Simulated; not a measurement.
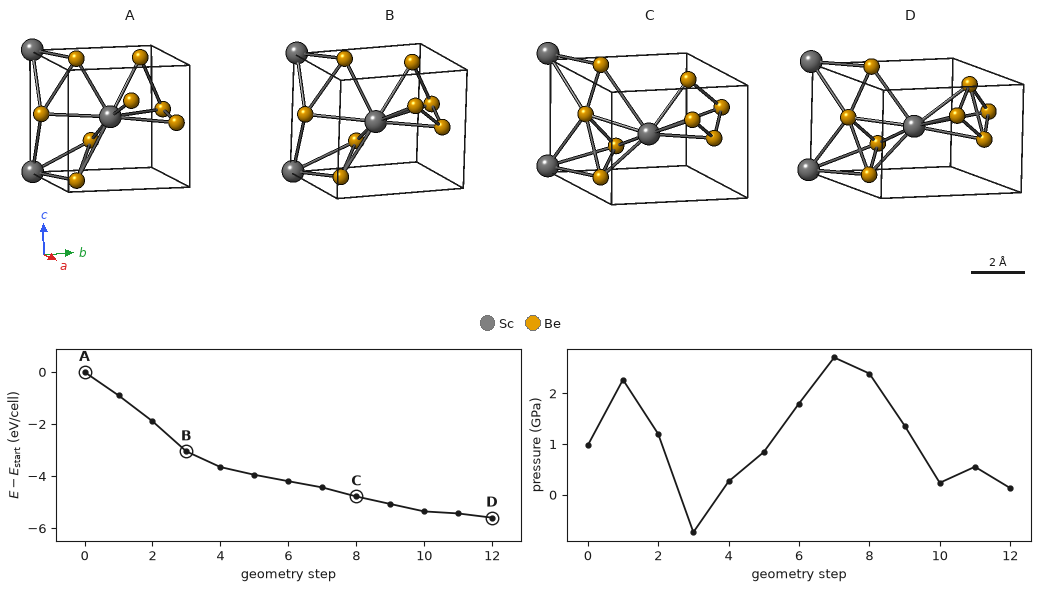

Frames of a relaxation of solid ScBe3 (built on the A15_223 type) (coarse preliminary run), marked on the history of the run. A ball-and-stick model of the cell of the calculation, seen slightly off an axis.

Case: A15 type (Pm-3n, No. 223); cell x1, atoms moved at random (sigma 0.1 Å) and cell strained at random (1.5 %), then relaxed without symmetry.

These are results of DFT r2SCAN, scalar-relativistic, plane waves, PAW, not measurements. (plane-wave cutoff 500 eV; k-point mesh 6 × 6 × 6; occupations gaussian; smearing width 0.1 eV; no spin polarisation; cell and atoms relaxed; force threshold 0.015 eV/Å; at most 120 steps)

Question: What happens along the run?

Answer: The run was cut off at its time limit before the relaxation converged, so the last structure is only a point on the way. A Be atom moves most relative to the cell: 0.94 Å along [2 1 −1]. By element the largest moves are Be 0.94 Å, Sc 0.23 Å. The volume changes by −6.0 %, with a 4.663 → 5.140 Å (+10.2 %), b 4.818 → 5.319 Å (+10.4 %), c 4.673 → 4.110 Å (−12.1 %), α 90.7° → 86.6°, β 90.5° → 96.2°, γ 89.5° → 62.9°. Some distances before and after: Sc–Sc 4.259 → 3.150 Å, Be–Be 2.628 → 3.726 Å, Be–Be 3.100 → 2.096 Å, Be–Be 3.048 → 2.137 Å. Bond angles that change, for instance: Sc–Be–Sc 106.7° → 62.9°, Sc–Be–Sc 102.9° → 64.0°, Sc–Be–Sc 97.6° → 134.0°. The space group stays P1 (No. 1). Over 12 geometry steps the energy falls by 5.589 eV per cell of the calculation. The largest force component goes from 2.4 to 0.14 eV/Å. The pressure goes from 0.98 to 0.14 GPa. The run took 20 min on 1 thread of Arm Neoverse V1, on a shared host, peak memory 0.76 GiB. From step 0 to 3: a Be atom moves most (0.49 Å), volume −5.0 %, energy −3.047 eV per cell of the calculation. From step 3 to 8: a Be atom moves most (0.73 Å), volume −3.6 %, energy −1.728 eV per cell of the calculation. From step 8 to 12: Be atoms move most (0.52 Å), volume +2.6 %, energy −0.814 eV per cell of the calculation.
